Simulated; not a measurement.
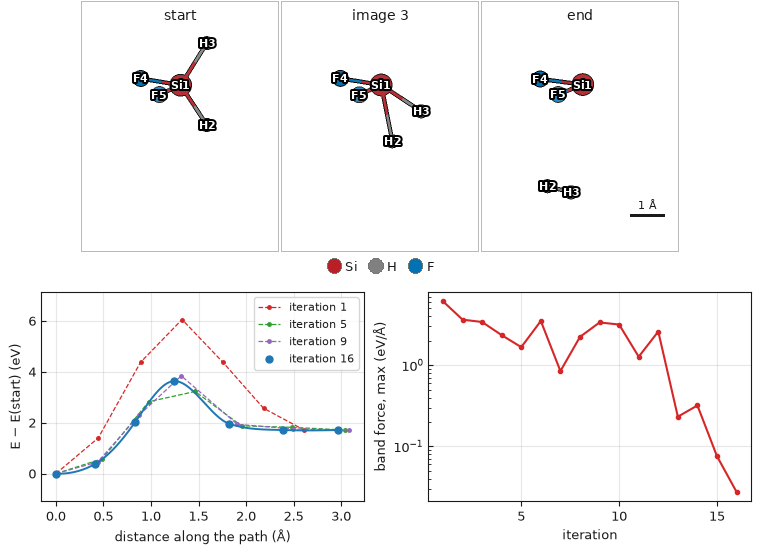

A search for the minimum-energy path of SiH$_{2}$F$_{2}$ by the nudged elastic band. Images are numbered from 0 (start) to 6 (end). The plot follows the band through its iterations. Style: ball-and-stick. Shown from a free direction.

Theory: RKS PBE0-D4/def2-SVP. Settings: 5 movable images; climbing image.

Judge this run.

Answer. The run is converged, with reservations. The band converged in 16 iterations. The largest component of the band force went from 6.1 to 0.028 eV/Å. The climbing image converged on the top of the path. Its curvatures weren't checked. The largest force component is 1.02 eV/Å at the start and 1.12 eV/Å at the end; unless such forces sit on atoms held in place, that end is no minimum, and the barrier measured from it can be far off. The first iteration put the highest image at 6.06 eV. The highest point, image 3, lies 3.64 eV above the start and 1.92 eV above the end; the end is at +1.71 eV relative to the start.

Timing: the run behind this (5 atoms in its input) took 45 s of wall time on 2 threads of Intel Xeon 6975P-C. The command was `dft run in.yaml --threads 2 --pin off --events-out ev --progress --plain --max-ram 4352MiB`. The host was shared, and the program was a development build.
